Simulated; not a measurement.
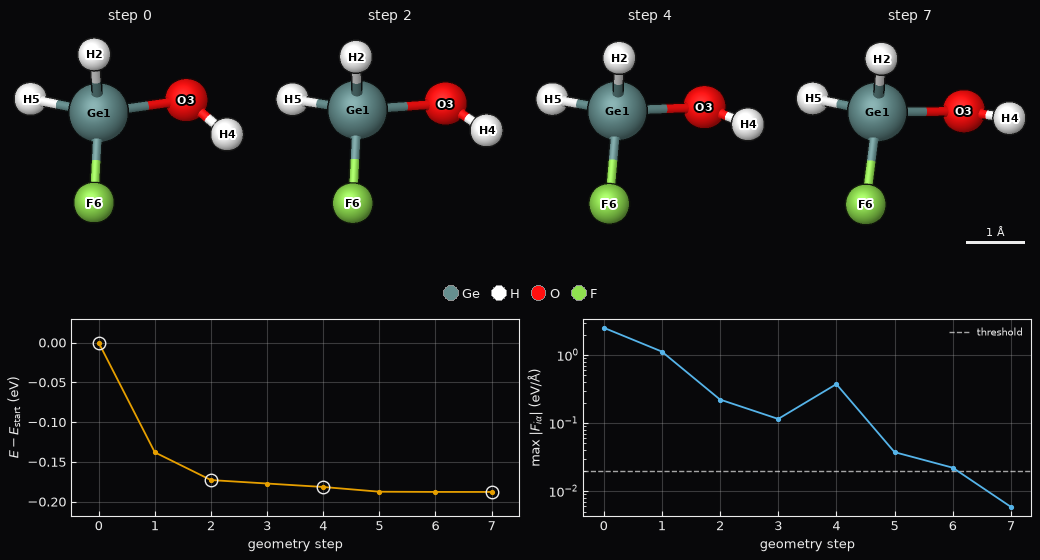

Frames of a relaxation of GeH3OF, marked on the history of the run. The picture is a ball-and-stick view, seen at a tilt.

The run prepares the start of a later molecular dynamics calculation, from a guessed geometry.

All numbers below come from an electronic-structure code, RKS B3LYP/def2-TZVP. Settings: no spin polarisation; force threshold 0.02 eV/Å; at most 40 steps.

> What happens along the run?

The largest move after the best rigid fit is that of H4, 0.29 Å. Largest moves by element: H 0.29 Å, O 0.21 Å, F 0.15 Å, Ge 0.03 Å. Near-neighbour distances that change, for instance: Ge1–F6 1.679 → 1.750 Å, O3–H4 1.010 → 0.963 Å, Ge1–H5 1.549 → 1.527 Å, Ge1–H2 1.550 → 1.535 Å. Among the angles between lasting bonds that change: H2–Ge1–H5 109.5° → 117.7°, H2–Ge1–F6 109.5° → 105.0°, Ge1–O3–H4 109.5° → 114.0°. Among other motions, groups turn about Ge1–O3 by about 35°. The energy falls by 0.188 eV in 7 geometry steps. Largest force component: 2.5 eV/Å at the start, 0.0058 eV/Å at the end. The run took 17 s on 4 threads of Arm Neoverse N1 (shared host), peak memory 0.24 GiB. From step 0 to 2: H and O atoms move most (0.07 Å), energy −0.173 eV. From step 2 to 4: H4 moves most (0.11 Å), energy −0.009 eV. From step 4 to 7: H4 moves most (0.11 Å), energy −0.006 eV.

```csv
step,"E − E(0), eV","largest force component, eV/Å"
0,0.0000,2.5200
1,-0.1379,1.1236
2,-0.1727,0.2213
3,-0.1771,0.1148
4,-0.1814,0.3732
5,-0.1874,0.0373
6,-0.1876,0.0220
7,-0.1877,0.0058
```
